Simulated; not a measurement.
# SnS (puckered monolayer (GeS type)): band edges against the vacuum level, part 2 of 2

Wanted: ionisation potential and electron affinity of SnS (puckered monolayer (GeS type)) from density functionals and G0W0.

Density functionals and G0W0, plane waves, PAW, Coulomb interaction cut off across the vacuum. Known limits of the many-body steps: not at the basis limit; coarse mesh for a sheet; no spin-orbit coupling.

So far. Step 4 (PBE0, 4×6×1 mesh): The gap stands +1.16 eV against PBE. Step 5 (G0W0@PBE, 238 bands, 6×6×1 mesh): The gap on the mesh goes from 1.84 eV to 2.43 eV, a correction of +0.59 eV. Between the two edge states, bare exchange in place of the xc potential would open the gap by 4.84 eV, and correlation takes back 4.25 eV. The start differs from the 1.49 eV found before because this mesh misses an edge.

## 6. G0W0@PBE, 638 bands, 6×6×1 mesh

Level of this step: G0W0 on PBE, plane waves, PAW; PAW set soft_1.

Another rung: the empty bands reach about as high as the screening cutoff, so the two stay in balance.

Input file input.yaml:

```yaml
crystal:
  lattice:
    - [4.3204508104, 0.0, 0.0]
    - [0.0, 4.0691825587, 0.0]
    - [0.0, 0.0, 28.9]
  atoms:
    - { symbol: Sn, position: [0.0908277347, 0.0, 0.5493974955] }
    - { symbol: S, position: [0.5091722653, 0.5, 0.5394904104] }
    - { symbol: Sn, position: [0.5908277347, 0.5, 0.4506025045] }
    - { symbol: S, position: [0.0091722653, 0.0, 0.4605095896] }
  periodic: [true, true, false]
kpoints:
  mp_grid: { grid: [6, 6, 1] }
hamiltonian:
  xc: pbe
  pseudopotentials: { kind: paw, paw: { folder: soft_1 } }
scf:
  occupations: { method: fixed }
gw:
  n_empty_bands: 618
  ecut_chi: 66.0
  qp_bands: [v2, c2]
  qp_kpoints: band_edges
  screening: { model: contour_deformation }
```

Started as:

```
dft run input.yaml --threads 3 --pin off --max-ram 92160MiB --backend cuda --events-out ev --progress --plain --runs-dir out --devices 1 --max-vram 13GiB
```

Numbers of over 12 decimals in the logs are rounded to 6 here.

The program printed:

```text
GPUs: using 1 of 1 available (devices: 1).
[...]
GPU FFT provider: cuFFT
GPU libraries: cuBLAS 13.8.2, cuFFT 12.4.0, cuSOLVER 12.3.4
Crystal: 4 atoms, lattice volume = 508.082 Å³
Basis set: ecut = 420 eV, 9895 PW (Γ)
Bands: 24, of which v1, the nominal top of the filled ones, is band 20 counted from 1 (19 counted from 0)
Symmetry: 4 space group operations
[...]
k-points: 16 of 36 (time reversal used)
[...]
1    22     -1.5020    -7.8500    -3.5971   -11.9870  0.7342    -0.9523    -0.9622  root
[...]
13    19     -5.2514   -15.8519     1.2750   -14.0890  0.7250    -5.7466    -5.7393  root
    13    20     -5.2514   -15.8519     1.2750   -14.0890  0.7250    -5.7466    -5.7393  root
    13    21     -2.3352    -7.8033    -3.2324   -11.5300  0.7520    -1.8337    -1.8409  root
    13    22     -2.3352    -7.8033    -3.2324   -11.5300  0.7520    -1.8337    -1.8409  root
[key lines of the parts left out:]
SCF converged after 8 iterations
Free energy (F): -13854.356238 eV
Fermi energy:    -4.764331 eV
```

Run time: 60 s. Hardware: 1 × NVIDIA H100 80GB HBM3 (shared by 6 runs) with 3 threads of AMD EPYC 7R13 (Zen 3), shared host; peak memory 3.7 GiB.

This step gave:

```yaml
bands_summed: 638
plane_waves_in_the_screening_matrix: 591
g0w0_gap_on_the_mesh: 2.611 eV
k_of_the_valence_top: 0.3333, 0, 0
k_of_the_conduction_bottom: 0, 0, 0
starting_gap_on_the_mesh: 1.840 eV
least_direct_g0w0_gap_on_the_computed_points: 2.732 eV
```

Against the run with 6×6×1 mesh, 218 empty bands, screening to 33 eV, PAW set soft_1 files, the gap moves by +0.18 eV.

## 7. G0W0@PBE, 1351 bands, 6×6×1 mesh

input.yaml, as its differences from that of step 6:

```diff
@@ -18,5 +18,6 @@
   occupations: { method: fixed }
+  convergence: { dr2_threshold: 1.0e-10 }
 gw:
-  n_empty_bands: 618
-  ecut_chi: 66.0
+  n_empty_bands: 1331
+  ecut_chi: 110.0
   qp_bands: [v2, c2]
```

The program printed:

```text
GPUs: using 1 of 1 available (devices: 1).
[...]
GPU FFT provider: cuFFT
GPU libraries: cuBLAS 13.8.2, cuFFT 12.4.0, cuSOLVER 12.3.4
Crystal: 4 atoms, lattice volume = 508.082 Å³
Basis set: ecut = 420 eV, 9895 PW (Γ)
Bands: 24, of which v1, the nominal top of the filled ones, is band 20 counted from 1 (19 counted from 0)
Symmetry: 4 space group operations
[...]
k-points: 16 of 36 (time reversal used)
[...]
1    22     -1.5022    -7.8500    -3.7529   -11.9870  0.7328    -1.1113    -1.1181  root
[...]
13    19     -5.2516   -15.8520     1.0764   -14.0890  0.7222    -5.9535    -5.9383  root
    13    20     -5.2516   -15.8520     1.0764   -14.0890  0.7222    -5.9535    -5.9383  root
    13    21     -2.3354    -7.8033    -3.3792   -11.5301  0.7507    -1.9845    -1.9879  root
    13    22     -2.3354    -7.8033    -3.3792   -11.5301  0.7507    -1.9845    -1.9879  root
[key lines of the parts left out:]
SCF converged after 11 iterations
Free energy (F): -13854.356238 eV
Fermi energy:    -4.764538 eV
```

It took 2.6 min on 1 × NVIDIA H100 80GB HBM3 (shared by 6 runs) with 3 threads; peak memory 8.4 GiB; 4.1 min of CPU time.

This step gave:

- bands summed: 1351
- plane waves in the screening matrix: 1329
- G0W0 gap on the mesh: 2.741 eV
- k of the valence top: 0.3333, 0, 0
- k of the conduction bottom: 0, 0, 0
- starting gap on the mesh: 1.840 eV
- least direct G0W0 gap on the computed points: 2.845 eV

Against the run with 6×6×1 mesh, 618 empty bands, screening to 66 eV, PAW set soft_1 files, the gap moves by +0.13 eV.

## 8. Edges on one scale

Energies in eV below the vacuum level of the top face. Times are wall times on 1 × NVIDIA H100 80GB HBM3 (shared by 6 runs) with 3 threads of AMD EPYC 7R13 (Zen 3), shared host, good to a factor of about two.

| level | mesh | ionisation potential | electron affinity | difference | time |
| --- | --- | --- | --- | --- | --- |
| PBE | 4×6×1 | 4.64 | 3.15 | 1.49 | 5.4 s |
| HSE06 | 4×6×1 | 5.02 | 2.96 | 2.06 | 32 s |
| PBE0 | 4×6×1 | 5.32 | 2.66 | 2.65 | 28 s |
| G0W0@PBE, 238 bands | 6×6×1 | 4.79 | 2.36 | 2.43 | 22 s |
| G0W0@PBE, 638 bands | 6×6×1 | 5.15 | 2.54 | 2.61 | 60 s |
| G0W0@PBE, 1351 bands | 6×6×1 | 5.38 | 2.64 | 2.74 | 2.6 min |

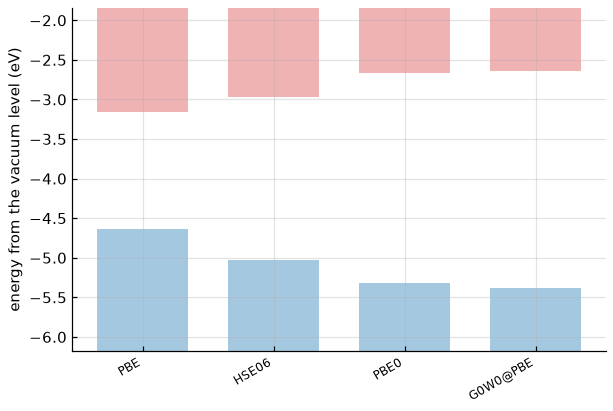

Valence (lower) and conduction (upper) bands against the vacuum level.

## 9. Results

| Quantity | Value |
| --- | --- |
| PBE | IP 4.64 eV, EA 3.15 eV |
| HSE06 | IP 5.02 eV, EA 2.96 eV |
| PBE0 | IP 5.32 eV, EA 2.66 eV |
| G0W0@PBE, 1351 bands (short of the band limit) | IP 5.38 eV, EA 2.64 eV |
| estimated G0W0 limit | IP 5.59 eV, EA 2.73 eV |
| known limits | not at the basis limit; coarse mesh for a sheet; no spin-orbit coupling |

**Reading.** From 238 to 1351 bands the ionisation potential grows by +0.59 eV while the gap changes by +0.31 eV. A line in one over the bands estimates limits of 5.59 eV and 2.73 eV; the pair below gives 5.37 eV for the first, so the estimate is still climbing and is likely low. The 6×6×1 mesh misses a band edge: over a band path and the mesh of a run apart the PBE gap is 1.49 eV, so the G0W0 gap over the zone may lie about 0.35 eV below its value on the mesh. Absolute G0W0 levels, the valence edge above all, usually converge more slowly with bands than the gap, and all values hold for this one mesh. The mesh in the plane is coarse for a sheet; gap and any exciton binding can still move on denser ones. The many-body steps are scalar-relativistic: spin-orbit coupling is not in them.

[Paths, hosts, dates, memory and timing lines, banners, echoed tables and standing remarks are left out of the program output.]

[Logs are printed without paths, hosts, clocks, repeated set-up lines and the standing remarks that a program may print on its own settings, such as how far it seeks lower states.]

[Runs of the session that timed out or met a known fault of the program may be left out.]

[Cells called generated may have been cut or substituted from an entry of the Crystallography Open Database or the Materials Project.]

[Hosts, paths, dates, database ids (printed as entryN), source tags and the programs' standing remarks are cut or masked in the printed files.]
